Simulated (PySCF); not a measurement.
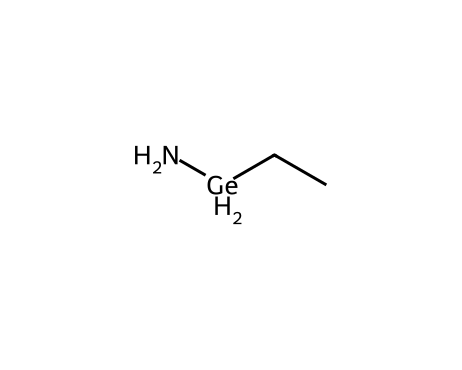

Simulated data, not a measurement (program: PySCF).

**Write the SMILES.**

C[CH2][GeH2][NH2]

**Give the formula, hydrogens included.**

C2H9GeN.

**An optimisation with PBE0-D3(BJ)/def2-SVP gave a structure of which point group?**

C1. Other conformers may differ.

Run time: the PBE0-D3(BJ)/def2-SVP geometry optimisation behind this (13 atoms in its input) needed 63 s of wall time on one thread of Arm Neoverse V1, with a peak memory of 0.51 GiB. The host was shared with other jobs.
